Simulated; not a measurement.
ZrSe₂Cl: geometry relaxation (part 1 of 2)

- system: ZrSe₂Cl (slab, 4 atoms in the cell)
- method: DFT PBE+D3(BJ), scalar-relativistic, plane waves, PAW, PAW set soft_1, spin-polarised

The input holds or restrains some coordinates. Forces given for the steps count only the free coordinates.

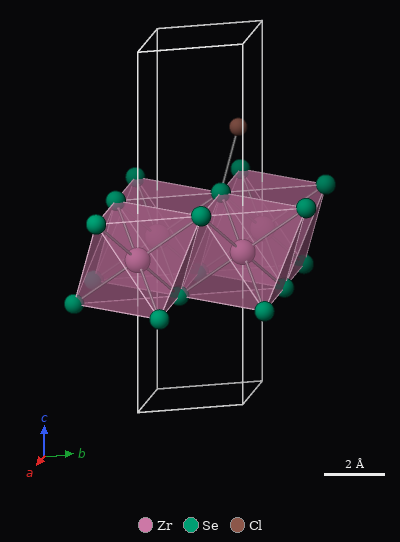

The starting structure (polyhedral view of the cell of the calculation, with the vacuum cut short, seen slightly off an axis; polyhedra are completed across the faces of the cell). An atom can appear more than once, as a periodic image.

Key numbers:

```tsv
quantity	value
outcome	converged under the restraints of the input
electrons treated	51
free energy	−16206.0086 eV
work function, top face	6.41 eV
work function, bottom face	5.19 eV
Fermi energy	−0.046 eV
gap on the k-point mesh	none (metallic)
net moment of the cell	0.53 μB
integrated absolute moment	0.55 μB
final volume	228.15 Å³
work function (upper face)	6.41 eV
largest force (length of the vector) at the end, held atoms and coordinates included	0.309 eV/Å
hardware	2 threads of Arm Neoverse V1, 24 GiB of memory available, shared host
wall time	2.7 min (CPU time 5.3 min)
peak memory	0.79 GiB
```

The input:
```yaml
crystal:
  lattice:
    - [3.7546338472, 0.0, 0.0]
    - [-1.8773169236, 3.2516082936, 0.0]
    - [0.0, 0.0, 18.6876059391]
  atoms:
    - { symbol: Zr, position: [0.0, 0.0, 0.2993322413] }
    - { symbol: Se, position: [0.3333333333, 0.6666666667, 0.3846188732] }
    - { symbol: Se, position: [0.6666666667, 0.3333333333, 0.2140456093] }
    - { symbol: Cl, position: [0.3333333333, 0.8333333333, 0.5032617699], spin: 1.0 }
basis:
  ecutwfc: 420
kpoints:
  mp_grid: { grid: [9, 9, 1] }
hamiltonian:
  xc: pbe
  pseudopotentials: { kind: paw, paw: { folder: soft_1 } }
  dispersion: d3bj
scf:
  occupations: { method: gaussian, width: 0.05 }
output:
  forces: true
  eigenvalues: true
  populations: true
magnetization:
  spin_polarized: true
relax:
  adjacent_minimum: "off"
  f_tol: 0.025
  max_steps: 30
  constraints: [{ sites: [0, 2] }, { sites: [3], fix: xy }]
efield:
  axis: 3
  dipole_correction: true
  ramp_width: 0.04
```

Launch command:
```bash
dft run input.yaml --threads 2 --pin off --max-ram 6144MiB --backend cpu --events-out ev --progress --plain --runs-dir out
```

What the program printed:
```
Engine: dft, aarch64-unknown-linux-gnu
Pseudopotentials: kind: paw
Pseudopotential: Zr, paw, valence charge 12, recommended cutoff 420 eV (normal), [file]
Pseudopotential: Se, paw, valence charge 16, recommended cutoff 420 eV (normal), [file]
Pseudopotential: Cl, paw, valence charge 7, recommended cutoff 420 eV (normal), [file]
Functional definition: PBE
  parameter kappa = 0.804
  parameter beta = 0.06672455060314922
  exchange = pbe_x(kappa = kappa, mu = beta*pi^2/3)
  correlation = pbe_c(beta = beta)
Crystal: 4 atoms, lattice volume = 228.149 Å³
Basis set: ecut = 420 eV, 4515 PW (Γ), exchange–correlation on 54×54×250 points (8 copies of the dense FFT grid, shifted against one another)
Bands: 32, of which v1, the nominal top of the filled ones, is band 26 counted from 1 (25 counted from 0)
Symmetry: 1 space group operations
k-points: 41 of 81 (time reversal used)
Non-local potential: Zr, projectors of the file, l = 0: 3, l = 1: 2, l = 2: 2, l = 3: 1
Non-local potential: Se, projectors of the file, l = 0: 2, l = 1: 2, l = 2: 3, l = 3: 1
Non-local potential: Cl, projectors of the file, l = 0: 2, l = 1: 2, l = 2: 1
PAW form: soft (Blöchl's): semilocal exchange-correlation on the pseudo side does not see the compensation charge
PAW one-centre angular grid: Zr, 590 points (default); XC on 64 Gauss nodes
PAW one-centre angular grid: Se, 590 points (default); XC on 64 Gauss nodes
PAW one-centre angular grid: Cl, 110 points (default); XC on 64 Gauss nodes
Initial density: superposition of atomic densities (neutral atoms: chi_scale 0, normalization atom)
Starting moments: Σ|m| = 1 μB on 1 of 4 sites
Initial wavefunctions: pseudopotential atomic-orbital guess
Functional: x = pbe(κ = 0.804, μ = 0.2195149727645171), c = pbe(β = 0.06672455060314922)
iter 1 solved again at ethr=2.91e-3 eV; its pass at ethr=3.10e-3 eV (dr2=1.48e0 eV) is discarded
SCF iter   1: F=—  HF=-16205.852445 eV  |F-HF|=—  |Δ(HF+E_count)|=         —  Δρ=1.57e-2 (↑1.11e-2 ↓1.57e-2)  dr2=1.48e0  dr2_m=1.16e-1  M=0.670 μB ∫|m|=0.698 μB  β_m=0.91  ethr=2.91e-3  p=-0.000 e·Å  D=-1.38e-5 V/Å  ΔV_dip=0.00 eV  dr2_dipole=3.56e-4  V_vac-E_F(+/−)=6.36/6.36 eV  ⟨swp⟩=1.0  Hψ=15846  notcnv=0
Mixer restart at iter 1: flushing history
efield: sawtooth ramp at fractional position 0.8387 (placed from the atoms, in the widest stretch of the axis that holds none; the zero of the levels goes with the place), width 0.0400; the density the first Hamiltonian is built on has a dipole p = -0.000 e·Å; the dipole correction subtracts the counter field D = -1.38e-5 V/Å, which shifts the + side's vacuum level by +0.00 eV against the − side's; the planar-averaged density in the ramp window peaks in size at 8.5e-6 e/Å³
preconditioner: auto → LDOS  [metal: Δε(μ)=0.001 eV  Ē_g=9.017 eV  σ=0.050 eV  W_gap=0.01  n_scr=42 (ndim 8)  ℏωp=11.8 eV  f_vac=0.547  D(μ)=2.86/eV (n_scr^D=8)]
spin=Collinear: LDOS preconditioning applied to the charge; magnetization (m = ρ↑ − ρ↓) channel mixes plain (no charge-response kernel on spin).
SCF iter   2: F=—  HF=-16205.931579 eV  |F-HF|=—  |Δ(HF+E_count)|=   7.91e-2  Δρ=8.15e-3 (↑7.11e-3 ↓8.15e-3)  dr2=6.05e-1  dr2_m=4.88e-3  M=0.717 μB ∫|m|=0.741 μB  β_m=0.44  ethr=2.91e-3  p=-0.024 e·Å  D=-1.94e-2 V/Å  ΔV_dip=0.36 eV  dr2_dipole=1.27e-3  V_vac-E_F(+/−)=6.38/6.02 eV  ⟨swp⟩=2.6  Hψ=3937  notcnv=0  defer=11
density mixer auto → msr1: a metal under ldos (density of states about μ 0.72 of a free-electron gas's, 42 screened modes)
SCF iter   3: F=—  HF=-16205.965770 eV  |F-HF|=—  |Δ(HF+E_count)|=   3.42e-2  Δρ=3.92e-3 (↑3.92e-3 ↓3.84e-3)  dr2=1.17e-1  dr2_m=1.29e-2  M=0.716 μB ∫|m|=0.757 μB  β_m=0.71  ethr=1.19e-3  p=-0.063 e·Å  D=-4.97e-2 V/Å  ΔV_dip=0.93 eV  dr2_dipole=8.83e-3  V_vac-E_F(+/−)=6.45/5.53 eV  ⟨swp⟩=2.4  Hψ=4181  notcnv=0  defer=58
SCF iter   4: F=—  HF=-16206.003404 eV  |F-HF|=—  |Δ(HF+E_count)|=         —  Δρ=1.08e-3 (↑1.08e-3 ↓8.82e-4)  dr2=1.25e-2  dr2_m=1.00e-3  M=0.618 μB ∫|m|=0.649 μB  β_m=0.71  ethr=2.29e-4  p=-0.085 e·Å  D=-6.76e-2 V/Å  ΔV_dip=1.26 eV  dr2_dipole=3.07e-3  V_vac-E_F(+/−)=6.52/5.25 eV  ⟨swp⟩=2.4  Hψ=4002  notcnv=0  defer=86
SCF iter   5: F=—  HF=-16206.004900 eV  |F-HF|=—  |Δ(HF+E_count)|=   1.50e-3  Δρ=5.08e-4 (↑5.08e-4 ↓4.25e-4)  dr2=3.17e-3  dr2_m=3.16e-4  M=0.586 μB ∫|m|=0.613 μB  β_m=0.86  ethr=2.46e-5  p=-0.086 e·Å  D=-6.84e-2 V/Å  ΔV_dip=1.28 eV  dr2_dipole=1.15e-3  V_vac-E_F(+/−)=6.50/5.22 eV  ⟨swp⟩=1.9  Hψ=3000  notcnv=0  defer=90
SCF iter   6: F=—  HF=-16206.005526 eV  |F-HF|=—  |Δ(HF+E_count)|=   6.26e-4  Δρ=1.74e-4 (↑1.63e-4 ↓1.74e-4)  dr2=8.46e-5  dr2_m=4.18e-5  M=0.555 μB ∫|m|=0.578 μB  β_m=0.74  ethr=6.22e-6  p=-0.085 e·Å  D=-6.72e-2 V/Å  ΔV_dip=1.26 eV  dr2_dipole=3.51e-6  V_vac-E_F(+/−)=6.46/5.21 eV  ⟨swp⟩=2.0  Hψ=3522  notcnv=0  defer=101
SCF iter   7: F=—  HF=-16206.005544 eV  |F-HF|=—  |Δ(HF+E_count)|=   1.84e-5  Δρ=9.27e-5 (↑8.19e-5 ↓9.27e-5)  dr2=1.22e-5  dr2_m=1.47e-5  M=0.548 μB ∫|m|=0.570 μB  β_m=0.87  ethr=1.66e-7  p=-0.084 e·Å  D=-6.70e-2 V/Å  ΔV_dip=1.25 eV  dr2_dipole=2.46e-6  V_vac-E_F(+/−)=6.46/5.21 eV  ⟨swp⟩=2.1  Hψ=4729  notcnv=0  defer=103
SCF iter   8: F=—  HF=-16206.005575 eV  |F-HF|=—  |Δ(HF+E_count)|=   3.09e-5  Δρ=2.38e-5 (↑2.16e-5 ↓2.38e-5)  dr2=2.64e-6  dr2_m=8.56e-7  M=0.541 μB ∫|m|=0.562 μB  β_m=0.87  ethr=2.40e-8  p=-0.084 e·Å  D=-6.68e-2 V/Å  ΔV_dip=1.25 eV  dr2_dipole=4.49e-7  V_vac-E_F(+/−)=6.46/5.21 eV  ⟨swp⟩=3.0  Hψ=4921  notcnv=0  defer=104
SCF iter   9: F=—  HF=-16206.005577 eV  |F-HF|=—  |Δ(HF+E_count)|=   1.48e-6  Δρ=8.31e-6 (↑8.31e-6 ↓7.83e-6)  dr2=7.29e-7  dr2_m=5.15e-8  M=0.539 μB ∫|m|=0.561 μB  β_m=0.79  ethr=5.17e-9  p=-0.084 e·Å  D=-6.68e-2 V/Å  ΔV_dip=1.25 eV  dr2_dipole=1.53e-7  V_vac-E_F(+/−)=6.46/5.21 eV  ⟨swp⟩=2.0  Hψ=4647  notcnv=0  defer=104
SCF iter  10: F=-16206.005577 eV  HF=-16206.005577 eV  |F-HF|=1.31e-8  |Δ(HF+E_count)|=   5.02e-8  Δρ=2.77e-6 (↑2.41e-6 ↓2.77e-6)  dr2=2.92e-8  dr2_m=1.07e-8  M=0.539 μB ∫|m|=0.560 μB  ethr=1.43e-9  p=-0.084 e·Å  D=-6.68e-2 V/Å  ΔV_dip=1.25 eV  dr2_dipole=7.81e-9  V_vac-E_F(+/−)=6.46/5.21 eV  ⟨swp⟩=10.5  Hψ=11090  notcnv=0
SCF 1 converged in 10 iterations: F = -16206.005577 eV  dr2 = 2.92e-8
  greatest PAW one-centre occupation: 1.000 electrons in one spin orbital (limit 2), on the Se atom at site 1 (counted from 0), in its partial waves of l = 2
relax step   1: F+E_penalty+E_count = -16206.00557676 eV  Δ(F+E_penalty+E_count) = +0.000e0 eV  max|allowed force component| = 2.013e-1 eV/Å  Δτ_max = 0.0000 Å  (10 SCF iters, dr2 threshold 1.56e-5 eV, accepted)
Initial density: handed on by an earlier stage of this run
Starting moments: Σ|m| = 1 μB on 1 of 4 sites; this step starts from the density that it was given
Initial wavefunctions: those handed on with the density
iter 1 solved again at ethr=3.35e-5 eV; its pass at ethr=3.10e-3 eV (dr2=1.71e-2 eV) is discarded
SCF iter   1: F=—  HF=-16206.006145 eV  |F-HF|=—  |Δ(HF+E_count)|=         —  Δρ=2.02e-3 (↑1.30e-3 ↓2.02e-3)  dr2=1.73e-2  dr2_m=1.01e-3  M=0.540 μB ∫|m|=0.562 μB  β_m=1.00  ethr=3.35e-5  p=-0.084 e·Å  D=-6.68e-2 V/Å  ΔV_dip=1.25 eV  dr2_dipole=9.17e-4  V_vac-E_F(+/−)=6.42/5.17 eV  ⟨swp⟩=2.0  Hψ=9424  notcnv=0  defer=106
efield: sawtooth ramp at fractional position 0.8387 (handed on by an earlier solve), width 0.0400; the density the first Hamiltonian is built on has a dipole p = -0.084 e·Å; the dipole correction subtracts the counter field D = -6.68e-2 V/Å, which shifts the + side's vacuum level by +1.25 eV against the − side's; the planar-averaged density in the ramp window peaks in size at 1.3e-5 e/Å³
preconditioner: auto → LDOS  [metal: Δε(μ)=0.024 eV  Ē_g=8.685 eV  σ=0.050 eV  W_gap=0.26  n_scr=10 (ndim 8)  ℏωp=11.8 eV  f_vac=0.552  D(μ)=2.56/eV (n_scr^D=8)]
spin=Collinear: LDOS preconditioning applied to the charge; magnetization (m = ρ↑ − ρ↓) channel mixes plain (no charge-response kernel on spin).
SCF iter   2: F=—  HF=-16206.004663 eV  |F-HF|=—  |Δ(HF+E_count)|=   1.48e-3  Δρ=1.04e-3 (↑8.74e-4 ↓1.04e-3)  dr2=5.96e-3  dr2_m=5.31e-5  M=0.538 μB ∫|m|=0.560 μB  β_m=0.44  ethr=3.35e-5  p=-0.085 e·Å  D=-6.76e-2 V/Å  ΔV_dip=1.26 eV  dr2_dipole=2.97e-4  V_vac-E_F(+/−)=6.43/5.17 eV  ⟨swp⟩=1.5  Hψ=2796  notcnv=0  defer=106
density mixer auto → msr1: a metal under ldos (density of states about μ 0.76 of a free-electron gas's, 42 screened modes)
SCF iter   3: F=—  HF=-16206.003663 eV  |F-HF|=—  |Δ(HF+E_count)|=   1.00e-3  Δρ=3.75e-4 (↑3.75e-4 ↓3.67e-4)  dr2=4.76e-4  dr2_m=1.25e-4  M=0.536 μB ∫|m|=0.558 μB  β_m=0.72  ethr=1.17e-5  p=-0.086 e·Å  D=-6.80e-2 V/Å  ΔV_dip=1.27 eV  dr2_dipole=2.99e-6  V_vac-E_F(+/−)=6.44/5.17 eV  ⟨swp⟩=2.0  Hψ=3154  notcnv=0  defer=106
SCF iter   4: F=—  HF=-16206.003895 eV  |F-HF|=—  |Δ(HF+E_count)|=   2.32e-4  Δρ=6.63e-5 (↑6.29e-5 ↓6.63e-5)  dr2=3.72e-5  dr2_m=3.93e-6  M=0.536 μB ∫|m|=0.557 μB  β_m=0.70  ethr=9.33e-7  p=-0.085 e·Å  D=-6.75e-2 V/Å  ΔV_dip=1.26 eV  dr2_dipole=3.25e-6  V_vac-E_F(+/−)=6.43/5.17 eV  ⟨swp⟩=2.0  Hψ=3572  notcnv=0  defer=106
SCF iter   5: F=—  HF=-16206.003901 eV  |F-HF|=—  |Δ(HF+E_count)|=   6.54e-6  Δρ=2.88e-5 (↑2.68e-5 ↓2.88e-5)  dr2=5.51e-6  dr2_m=6.97e-7  M=0.536 μB ∫|m|=0.557 μB  β_m=0.85  ethr=7.30e-8  p=-0.085 e·Å  D=-6.74e-2 V/Å  ΔV_dip=1.26 eV  dr2_dipole=7.19e-7  V_vac-E_F(+/−)=6.43/5.17 eV  ⟨swp⟩=2.0  Hψ=3341  notcnv=0  defer=106
iter 6 did not close the SCF: its close was put off for a magnetic moment that had not settled (scf_convergence_deferred on its scf_iter line)
SCF iter   6: F=-16206.003904 eV  HF=-16206.003905 eV  |F-HF|=7.76e-7  |Δ(HF+E_count)|=   3.34e-6  Δρ=9.97e-6 (↑9.97e-6 ↓8.98e-6)  dr2=1.39e-6  dr2_m=9.96e-9  M=0.535 μB ∫|m|=0.557 μB  β_m=0.74  ethr=4.97e-9  p=-0.085 e·Å  D=-6.74e-2 V/Å  ΔV_dip=1.26 eV  dr2_dipole=4.20e-10  V_vac-E_F(+/−)=6.43/5.17 eV  ⟨swp⟩=10.4  Hψ=12695  notcnv=0
iter 7 did not close the SCF: its close was put off for a magnetic moment that had not settled (scf_convergence_deferred on its scf_iter line)
SCF iter   7: F=-16206.003905 eV  HF=-16206.003905 eV  |F-HF|=6.03e-8  |Δ(HF+E_count)|=   9.98e-8  Δρ=3.46e-6 (↑2.53e-6 ↓3.46e-6)  dr2=5.99e-8  dr2_m=9.36e-9  M=0.535 μB ∫|m|=0.557 μB  β_m=0.79  ethr=2.72e-9  p=-0.085 e·Å  D=-6.74e-2 V/Å  ΔV_dip=1.26 eV  dr2_dipole=7.36e-9  V_vac-E_F(+/−)=6.43/5.17 eV  ⟨swp⟩=4.7  Hψ=9475  notcnv=0
SCF iter   8: F=-16206.003905 eV  HF=-16206.003905 eV  |F-HF|=3.47e-9  |Δ(HF+E_count)|=   9.20e-8  Δρ=9.81e-7 (↑9.81e-7 ↓8.65e-7)  dr2=9.70e-9  dr2_m=5.38e-10  M=0.535 μB ∫|m|=0.557 μB  ethr=1.17e-10  p=-0.085 e·Å  D=-6.74e-2 V/Å  ΔV_dip=1.26 eV  dr2_dipole=4.66e-10  V_vac-E_F(+/−)=6.43/5.17 eV  ⟨swp⟩=3.1  Hψ=7499  notcnv=0
SCF 2 converged in 8 iterations: F = -16206.003905 eV  dr2 = 9.70e-9
relax step   2: F+E_penalty+E_count = -16206.00390484 eV  Δ(F+E_penalty+E_count) = +1.672e-3 eV  max|allowed force component| = 1.958e-1 eV/Å  Δτ_max = 0.0602 Å  (8 SCF iters, dr2 threshold 2.53e-6 eV, rejected (line search))
```
